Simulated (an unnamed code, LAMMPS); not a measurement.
# Amorphous Si0.40C0.60 (202 atoms): cost and accuracy of settings, part 2 of 3

Aim: see how far forces, energy and pressure of amorphous Si0.40C0.60 (202 atoms) move when the settings change, and what each change costs. A setting counts as converged where the r.m.s. difference of forces stays under 1 % of the r.m.s. force.

unnamed code; Kohn-Sham DFT, PBE, PAW (set soft_2), plane waves.

The cell: 81 Si and 121 C. The quench rate of 100 K/ps is orders of magnitude faster than experiment. The network of bonds at the start is that of the classical potential that made the cell. The Brillouin zone is sampled at Γ only, in a cell whose shortest periodic width is 13 Å.

So far. Step 4 (Dispersion D3(BJ)+ATM): Forces differ from the reference by 38 meV/Å r.m.s., 4.6 % of their size; the pressure by -2.6 GPa.

**5. Cutoff 200 eV**

The basis is cut, and this run measures the price in accuracy. It goes from 420 to 200 eV.

This step: Kohn-Sham DFT, PBE, PAW (set soft_2), plane waves (unnamed code).

File input.yaml:

```yaml
crystal:
  lattice:
    - [12.9103, 0.0, 0.0]
    - [0.0, 12.9103, 0.0]
    - [0.0, 0.0, 12.9103]
  atoms:
    [... the 202 atom lines of step 3 ...]
kpoints:
  mp_grid: { grid: [1, 1, 1] }
hamiltonian:
  xc: pbe
scf:
  occupations: { method: fermi_dirac, width: 0.025 }
output:
  forces: true
  stress: true
  populations: true
  dos:
    method: { smearing: { sigma: 0.08 } }
    de: 0.1
    projected: { site_lists: { C: [C], Si: [Si] } }
  eigenvalues: true
basis:
  ecutwfc: "200 eV"
```

On the command line:

```
dft run input.yaml --threads 4 --pin off --max-ram 8192MiB --backend cpu --events-out ev --progress --plain --runs-dir out
```

Numbers of over 12 decimals in the logs are rounded to 6 here.

Log:

```text
Warning: basis.ecutwfc = 200 eV is below the records' recommended 420 eV, and the density's cutoff is lower with it unless basis.ecutrho_ratio is high enough to keep the records' density cutoff: compare with a run at a higher cutoff
[...]
Crystal: 202 atoms, lattice volume = 2151.835 Å³
Basis set: ecut = 200 eV, 13805 PW (Γ), exchange–correlation on 120×120×120 points (8 copies of the dense FFT grid, shifted against one another)
Bands: 606, of which v1, the nominal top of the filled ones, is band 404 counted from 1 (403 counted from 0)
Symmetry: 1 space group operations
[...]
k-points: 1
[...]
SCF iter   1: F=—  HF=-81526.417218 eV  |F-HF|=—  |Δ(HF+E_count)|=         —  Δρ=4.38e-2  dr2=3.23e1  ethr=1.77e-3  ⟨swp⟩=6.0  Hψ=2767  notcnv=0  defer=52
[...]
SCF iter  11: F=-81520.649161 eV  HF=-81520.649161 eV  |F-HF|=1.43e-8  |Δ(HF+E_count)|=   3.67e-9  Δρ=9.32e-7  dr2=3.23e-8  ethr=1.24e-11  ⟨swp⟩=12.0  Hψ=3023  notcnv=0
SCF 1 converged in 11 iterations: F = -81520.649161 eV  dr2 = 3.23e-8
[...]
SCF converged after 11 iterations
Free energy (F): -81520.649161 eV
[...]
Internal energy: -81520.498731 eV  (E = F + TS)
E sigma→0 (E₀):  -81520.573946 eV
Entropy (-TS):   -0.150430 eV (-0.745 meV/atom)
Fermi energy:    9.568792 eV
[...]
--- Forces (eV/Å), atoms counted from 1 ---
  atom   1  Si    -0.76573746    -0.05023814     0.35805785
  atom   2  Si    -0.19910686    -0.06701562    -0.59246651
  atom   3  Si     0.60303353     0.73920675     0.73778341
  atom   4  Si     0.93310568     0.48858325     0.02775953
  atom   5  Si    -0.19903716     0.27977819    -0.01361400
  atom   6  Si     0.82515595     0.14191267    -0.74626520
  atom   7  Si     0.47354376    -0.27593035    -0.23725403
  atom   8  Si    -0.35959033     0.18825464     1.31871650
  atom   9  Si    -0.28029073     0.37601437    -0.36224086
  atom  10  Si     0.29319312    -0.54627366    -0.35623838
  atom  11  Si    -0.90700084     0.29672260    -1.16823459
  atom  12  Si     0.58395290    -0.23613114    -0.00923610
  atom  13  Si     0.69639550    -0.96990472     0.01890593
  atom  14  Si    -0.00756558    -0.26433528    -0.22787517
[...]
atom 201  C      0.41893341    -0.79310678     1.14888123
  atom 202  C      0.51919574     0.99209780    -1.11430470
  max |Σ_I F_I| component: 1.72e-3 eV/Å
--- Stress (GPa, compression-positive) ---
       13.465166       0.895970      -0.768506
        0.895970      13.583040      -0.001491
       -0.768506      -0.001491      17.368707
  P = ⅓ Tr σ = 14.8056 GPa (148.056 kbar)
--- Band table (eV) ---
[...]
--- Löwdin populations: 202 sites ---
  site symbol       q [e]
     0     Si      3.7048
     1     Si      3.2264
     2     Si      3.1140
[...]
201      C      4.6298
  spilling = 0.010107 (of n_electrons = 808.000000)
```

Elapsed: 30 s, on 4 threads of Arm Neoverse V2, shared host; peak memory 1.4 GiB.

The program notes that the cutoff lies under the one recommended for these potentials.

Forces differ from the reference by 449 meV/Å r.m.s., 54 % of their size, far over a tolerance of 1 %; the energy by +986 meV/atom and the pressure by +10 GPa. The setting is coarser than the default on purpose.

**6. Cutoff 250 eV**

The basis is cut, and this run measures the price in accuracy. It goes from 420 to 250 eV.

input.yaml: that of step 5 with these lines changed.

```diff
@@ -23,2 +23,2 @@
 basis:
-  ecutwfc: "200 eV"
+  ecutwfc: "250 eV"
```

Log:

```text
[...]
Crystal: 202 atoms, lattice volume = 2151.835 Å³
Basis set: ecut = 250 eV, 19381 PW (Γ), exchange–correlation on 144×144×144 points (8 copies of the dense FFT grid, shifted against one another)
Bands: 606, of which v1, the nominal top of the filled ones, is band 404 counted from 1 (403 counted from 0)
Symmetry: 1 space group operations
[...]
k-points: 1
[...]
SCF iter   1: F=—  HF=-81663.026621 eV  |F-HF|=—  |Δ(HF+E_count)|=         —  Δρ=1.96e-2  dr2=8.33e0  ethr=1.77e-3  ⟨swp⟩=6.0  Hψ=2789  notcnv=0  defer=60
[...]
SCF iter  10: F=-81662.360881 eV  HF=-81662.360881 eV  |F-HF|=3.34e-8  |Δ(HF+E_count)|=   2.11e-8  Δρ=1.16e-6  dr2=7.83e-8  ethr=1.24e-11  ⟨swp⟩=13.0  Hψ=3011  notcnv=0
SCF 1 converged in 10 iterations: F = -81662.360881 eV  dr2 = 7.83e-8
[...]
SCF converged after 10 iterations
Free energy (F): -81662.360881 eV
[...]
Internal energy: -81662.212835 eV  (E = F + TS)
E sigma→0 (E₀):  -81662.286858 eV
Entropy (-TS):   -0.148046 eV (-0.733 meV/atom)
Fermi energy:    9.455039 eV
[...]
--- Forces (eV/Å), atoms counted from 1 ---
  atom   1  Si    -0.60079643    -0.22661745     0.41522769
  atom   2  Si     0.03780149    -0.11115742    -0.26582022
  atom   3  Si     0.49241813     0.74392953     0.73173536
  atom   4  Si     0.67787686     0.42457120     0.02118483
  atom   5  Si    -0.18799389     0.11541999     0.06604022
  atom   6  Si     0.76393001     0.03732994    -0.69856078
  atom   7  Si     0.33423782    -0.36294291    -0.19702115
  atom   8  Si    -0.23670966     0.26688454     1.26126716
  atom   9  Si    -0.09912090     0.38198736    -0.41325677
  atom  10  Si     0.15517366    -0.34084249    -0.25810447
  atom  11  Si    -0.75868521     0.31677488    -1.10322257
  atom  12  Si     0.54178228    -0.13816079     0.02215087
  atom  13  Si     0.64699308    -1.07044010    -0.03762598
  atom  14  Si     0.10123720    -0.03334746    -0.12104847
[...]
atom 201  C     -0.01128290    -0.24957131     0.63763827
  atom 202  C      0.55805281     0.47803572    -1.04539192
  max |Σ_I F_I| component: 9.19e-5 eV/Å
--- Stress (GPa, compression-positive) ---
        6.576300       1.141986      -0.847982
        1.141986       6.382756       0.059555
       -0.847982       0.059555      10.579559
  P = ⅓ Tr σ = 7.8462 GPa (78.462 kbar)
--- Band table (eV) ---
[...]
--- Löwdin populations: 202 sites ---
  site symbol       q [e]
     0     Si      3.7014
     1     Si      3.2193
     2     Si      3.1059
[...]
201      C      4.6316
  spilling = 0.010094 (of n_electrons = 808.000000)
```

The job ended after 35 s (4 threads; peak memory 1.9 GiB; 2.3 min of CPU time).

Forces differ from the reference by 203 meV/Å r.m.s., 24 % of their size, far over a tolerance of 1 %; the energy by +285 meV/atom and the pressure by +3.4 GPa. The setting is coarser than the default on purpose.

**7. Accuracy high**

The program's preset is set to high. The cutoff stays at 420 eV, so this doesn't test the plane-wave basis.

input.yaml: that of step 6 with these lines changed.

```diff
@@ -18,3 +18,3 @@
   dos:
-    method: { smearing: { sigma: 0.08 } }
+    method: { smearing: { sigma: 0.1 } }
     de: 0.1
@@ -22,3 +22,2 @@
   eigenvalues: true
-basis:
-  ecutwfc: "250 eV"
+accuracy: high
```

Log:

```text
[...]
Crystal: 202 atoms, lattice volume = 2151.835 Å³
Basis set: ecut = 420 eV, 42115 PW (Γ), exchange–correlation on 200×200×200 points (8 copies of the dense FFT grid, shifted against one another)
Bands: 606, of which v1, the nominal top of the filled ones, is band 404 counted from 1 (403 counted from 0)
Symmetry: 1 space group operations
[...]
k-points: 1
[...]
SCF iter   1: F=—  HF=-81720.528216 eV  |F-HF|=—  |Δ(HF+E_count)|=         —  Δρ=9.71e-3  dr2=5.11e0  ethr=1.77e-3  ⟨swp⟩=5.0  Hψ=2542  notcnv=0  defer=167
[...]
SCF iter  11: F=—  HF=-81719.916891 eV  |F-HF|=—  |Δ(HF+E_count)|=   2.69e-9  Δρ=2.84e-7  dr2=7.02e-9  ethr=5.27e-12  ⟨swp⟩=2.0  Hψ=533  notcnv=0
SCF iter  12: F=-81719.916891 eV  HF=-81719.916891 eV  |F-HF|=4.37e-10  |Δ(HF+E_count)|=  4.07e-10  Δρ=1.03e-7  dr2=7.49e-10  ethr=1.00e-12  ⟨swp⟩=4.0  Hψ=1699  notcnv=0
SCF 1 converged in 12 iterations: F = -81719.916891 eV  dr2 = 7.49e-10
[...]
SCF converged after 12 iterations
Free energy (F): -81719.916891 eV
[...]
Internal energy: -81719.768914 eV  (E = F + TS)
E sigma→0 (E₀):  -81719.842903 eV
Entropy (-TS):   -0.147977 eV (-0.733 meV/atom)
Fermi energy:    9.401182 eV
[...]
Σ components = -81719.916891   (vs F -81719.916891, Δ=0.00e0)
--- Forces (eV/Å), atoms counted from 1 ---
  atom   1  Si    -0.58415563    -0.26664445     0.44313059
  atom   2  Si     0.15562269    -0.07978761    -0.21293584
  atom   3  Si     0.49613227     0.75012158     0.79956453
  atom   4  Si     0.59573774     0.34266460    -0.03420076
[...]
atom 202  C      0.55354246     0.09046238    -0.98499008
  max |Σ_I F_I| component: 1.55e-5 eV/Å
--- Stress (GPa, compression-positive) ---
        3.339791       1.137454      -0.861804
        1.137454       2.877911       0.145836
       -0.861804       0.145836       7.151576
  P = ⅓ Tr σ = 4.4564 GPa (44.564 kbar)
--- Band table (eV) ---
[...]
--- Löwdin populations: 202 sites ---
  site symbol       q [e]
     0     Si      3.7000
     1     Si      3.2184
     2     Si      3.1070
[...]
201      C      4.6292
  spilling = 0.010146 (of n_electrons = 808.000000)
```

It took 68 s on 4 threads; peak memory 3.5 GiB.

Forces differ from the reference by 0.007 meV/Å r.m.s., 9.0e-4 % of their size, well within a tolerance of 1 %.

**8. All settings compared**

Differences are against the plane-wave reference (Kohn-Sham DFT, PBE, PAW (set soft_2), plane waves), whose r.m.s. force component is 0.833 eV/Å. Energies are set beside the reference only for runs with its functional, potentials and electron count. The program adds a Pulay correction for the finite basis to its stress, so pressure follows the cutoff otherwise than in a code without one. Times are for 4 threads of Arm Neoverse V2, shared host. The reference's time includes ELF and grids, which some other runs skip.

| run | Δ force, r.m.s. (meV/Å) | share of r.m.s. force (%) | Δ energy (meV/atom) | Δ pressure (GPa) | cycles | time | host memory (GiB) |
| --- | --- | --- | --- | --- | --- | --- | --- |
| reference | - | - | - | - | 10 | 67 s | 3.3 |
| dispersion D3(BJ)+ATM | 38.3 | 4.60 | - | -2.57 | 10 | 67 s | 3.3 |
| cutoff 200 eV | 449 | 53.9 | 986 | 10.3 | 11 | 30 s | 1.4 |
| cutoff 250 eV | 203 | 24.4 | 285 | 3.39 | 10 | 35 s | 1.9 |
| accuracy high | 0.007 | 9.0e-4 | 0 | 0 | 12 | 68 s | 3.5 |

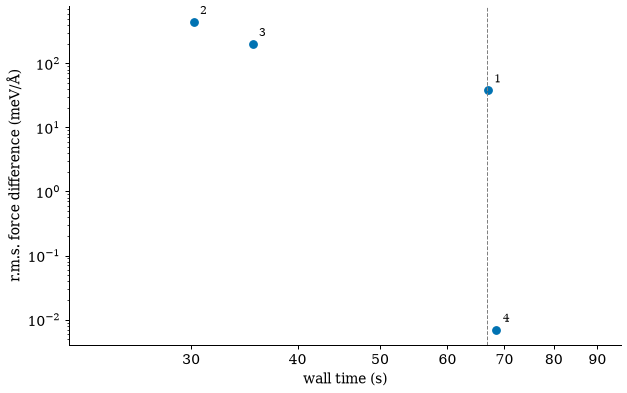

Force difference from the reference against wall time; the dashed line marks the reference's time. Points: 1 dispersion D3(BJ)+ATM; 2 cutoff 200 eV; 3 cutoff 250 eV; 4 accuracy high.

**9. The reference in detail**

The comparisons rest on this run, so its electronic structure is set out here.

Length of the force by element:

| element | coordination | atoms | mean length of the force (eV/Å) | spread | least | most |
| --- | --- | --- | --- | --- | --- | --- |
| C | all | 121 | 1.45 | 0.730 | 0.150 | 3.47 |
| Si | all | 81 | 1.01 | 0.47 | 0.172 | 2.19 |

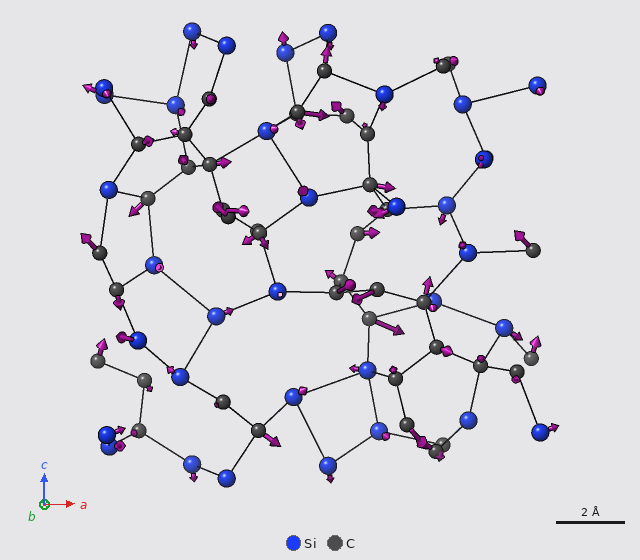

Forces as arrows; the longest in the cell is 3.47 eV/Å. Drawn is a slice 4 Å thick, seen along the normal of the ac plane. Bonds to atoms that aren't drawn are left out.

Löwdin charges by element (they lack the spilled electrons, 0.041 e an atom on average):

| element | coordination | atoms | mean charge (e) | spread | least | most |
| --- | --- | --- | --- | --- | --- | --- |
| C | all | 121 | -0.341 | 0.220 | -0.919 | 0.0915 |
| Si | all | 81 | 0.611 | 0.200 | 0.116 | 1.03 |

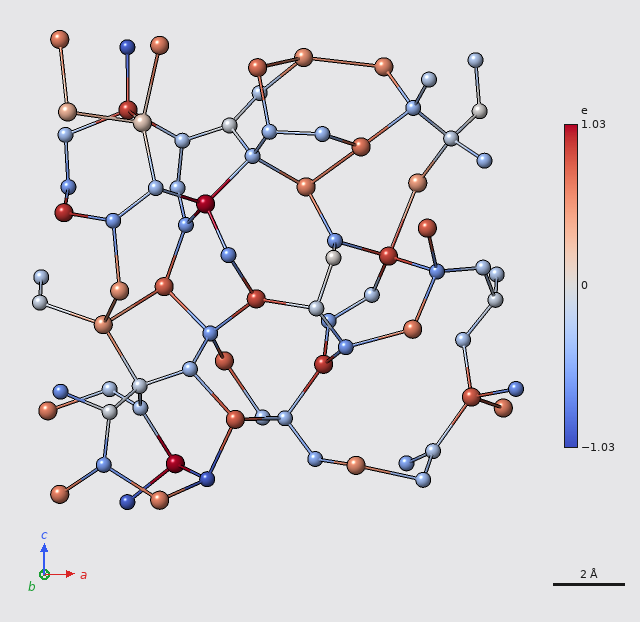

Atoms coloured by Löwdin charge. Drawn is a slice 4 Å thick, seen along the normal of the ac plane.

States in the cell by windows of 1 eV, zero at the Fermi level; the larger projections on atomic orbitals stand beside the total:

| from (eV) | to (eV) | total | C p | Si p | Si s | C s |
| --- | --- | --- | --- | --- | --- | --- |
| -14 | -13 | 24.4 | 7.1 | 3.1 | 3.2 | 10.8 |
| -13 | -12 | 25.0 | 8.4 | 3.1 | 4.2 | 9.1 |
| -12 | -11 | 32.7 | 12.6 | 4.3 | 6.9 | 8.7 |
| -11 | -10 | 39.0 | 17.1 | 5.5 | 8.4 | 7.7 |
| -10 | -9 | 44.4 | 22.0 | 6.6 | 9.7 | 5.9 |
| -9 | -8 | 52.8 | 29.9 | 7.9 | 10.1 | 4.6 |
| -8 | -7 | 58.5 | 36.4 | 9.8 | 8.3 | 3.6 |
| -7 | -6 | 65.5 | 41.8 | 13.3 | 6.6 | 3.5 |
| -6 | -5 | 65.5 | 40.9 | 16.1 | 5.1 | 3.0 |
| -5 | -4 | 64.6 | 38.6 | 18.4 | 4.5 | 2.7 |
| -4 | -3 | 63.5 | 34.3 | 22.3 | 3.8 | 2.4 |
| -3 | -2 | 62.3 | 32.2 | 23.6 | 3.2 | 2.3 |
| -2 | -1 | 57.9 | 28.4 | 23.2 | 2.8 | 2.3 |
| -1 | 0 | 47.4 | 24.9 | 15.8 | 2.6 | 2.3 |
| 0 | 1 | 45.2 | 23.0 | 14.6 | 2.8 | 2.4 |
| 1 | 2 | 45.6 | 18.0 | 16.4 | 4.0 | 3.3 |
| 2 | 3 | 51.7 | 15.7 | 19.1 | 6.0 | 4.4 |
| 3 | 4 | 61.5 | 14.9 | 23.0 | 7.7 | 5.7 |
| 4 | 5 | 70.8 | 15.5 | 26.8 | 8.5 | 6.2 |

Between -19 and -14 eV lie 102 more states.

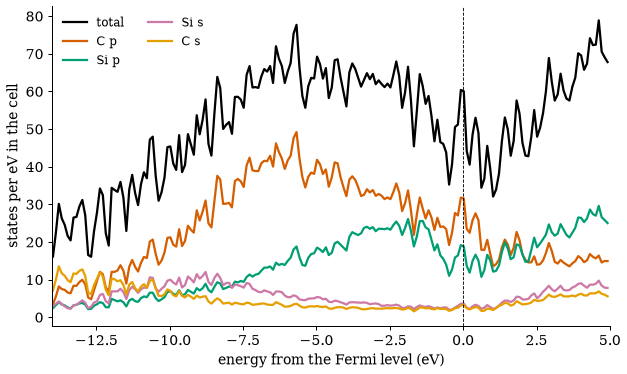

Total and projected density of states, with the broadening of the input.

The levels nearest the highest filled one (over half full), pooled over k-points and spins:

| level less the highest filled one (eV) | occupation |
| --- | --- |
| -0.171 | 2.00 |
| -0.140 | 2.00 |
| -0.0834 | 1.95 |
| -0.0544 | 1.85 |
| -0.0292 | 1.64 |
| 0 | 1.17 |
| 0.0195 | 0.784 |
| 0.0318 | 0.566 |
| 0.111 | 0.032 |
| 0.128 | 0.017 |
| 0.219 | 0 |
| 0.225 | 0 |

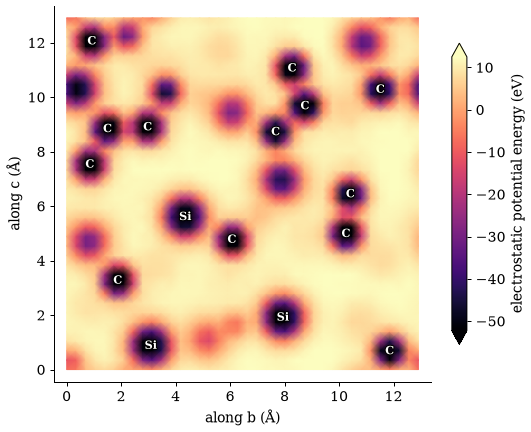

Electrostatic potential energy in the bc plane at fractional x = 0.296, with atoms of Si and C within 0.2 Å of it. With pseudopotentials it is smooth inside the atoms' cores, unlike the true potential. The map starts off the cell's origin, so that atoms lie inside it.

(Part 2 of 3 ends here.)

[Logs are printed without paths, hosts, clocks, repeated set-up lines and the standing remarks that a program may print on its own settings, such as how far it seeks lower states.]

[Hosts, paths, dates, database ids (printed as entryN), source tags and the programs' standing remarks are cut or masked in the printed files.]
